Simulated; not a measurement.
**Run report: C3H9AlO3, single-point calculation**

System: C3H9AlO3, multiplicity 3.
Method: UHF, mp2/6-31++G**.

The geometry comes from this level: PBE0-D4/def2-TZVP.

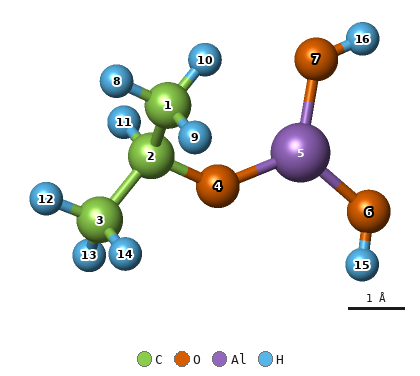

*The structure (ball-and-stick view, seen at a tilt; atoms are numbered from 1 in the order of the input). Sticks mark near contacts.*

The input
```yaml
crystal:
  periodic: [false, false, false]
  atoms:
    - {symbol: C, position_ang: [0.220458, -1.393790, 0.847275]}
    - {symbol: C, position_ang: [-0.227780, -0.769387, -0.460593]}
    - {symbol: C, position_ang: [0.485833, -1.371485, -1.653487]}
    - {symbol: O, position_ang: [0.004638, 0.621573, -0.458582]}
    - {symbol: Al, position_ang: [-0.353565, 1.905904, 0.560276]}
    - {symbol: O, position_ang: [0.206416, 3.459759, 0.201728]}
    - {symbol: O, position_ang: [-1.287100, 1.663046, 1.949091]}
    - {symbol: H, position_ang: [0.027290, -2.469384, 0.852747]}
    - {symbol: H, position_ang: [1.294384, -1.239220, 0.988118]}
    - {symbol: H, position_ang: [-0.311774, -0.948403, 1.691581]}
    - {symbol: H, position_ang: [-1.307185, -0.944441, -0.575800]}
    - {symbol: H, position_ang: [0.290985, -2.444344, -1.723399]}
    - {symbol: H, position_ang: [0.151036, -0.896903, -2.577623]}
    - {symbol: H, position_ang: [1.564636, -1.219847, -1.561722]}
    - {symbol: H, position_ang: [0.734907, 3.643741, -0.572804]}
    - {symbol: H, position_ang: [-1.516279, 2.380480, 2.537495]}
basis:
  gaussian: {orbitals: "6-31++G**"}
magnetization: {spin_polarized: true, initial_magnetization: 2}
hamiltonian: {xc: {name: HF}}
correlation: {method: mp2, electrons: all}
scf: {lower_state_search: off}
charge: 1
```

Machine: 4 threads of Arm Neoverse V1, 23 GiB of memory available, shared host.

Launched with:
```bash
dft run in.yaml --threads 4 --pin off --events-out ev --progress --plain --max-ram 11315MiB
```

Output
```
Error: YAML parse error: error: line 26 column 1: unknown field `charge`, expected one of crystal, accuracy, basis, kpoints, hamiltonian, magnetization, projection, total_charge, correlation, batch, efield, external_charges, scf, relax, neb, saddle, md, ramp, phonons, dielectric, real_time, elastic, magnetic_configurations, gw, evaluate, workflow, output, checkpoint, execution
  --> <input>:26:1
   |
24 | correlation: {method: mp2, electrons: all}
25 | scf: {lower_state_search: off}
26 | charge: 1
   | ^ unknown field `charge`, expected one of crystal, accuracy, basis, kpoints, hamiltonian, magnetization, projection, total_charge, correlation, batch, efield, external_charges, scf, relax, neb, saddle, md, ramp, phonons, dielectric, real_time, elastic, magnetic_configurations, gw, evaluate, workflow, output, checkpoint, execution
```

Outcome

- outcome: refused by the program

What went wrong

The input was spoiled on purpose: key. The program refused the input: “YAML parse error: error: line 26 column 1: unknown field `charge`, expected one of crystal, accuracy, basis, kpoints, hamiltonian, magnetization, projection, total_charge, correlation, batch, efield, external_charges, scf, relax, neb, saddle, md, ramp, phonons, dielectric, real_time, elastic, magnetic_configurations, …”

The run behind this (16 atoms in its input) lasted 0.05 s of wall time on 4 threads of Arm Neoverse V1. The machine was shared, and the program was a development build.
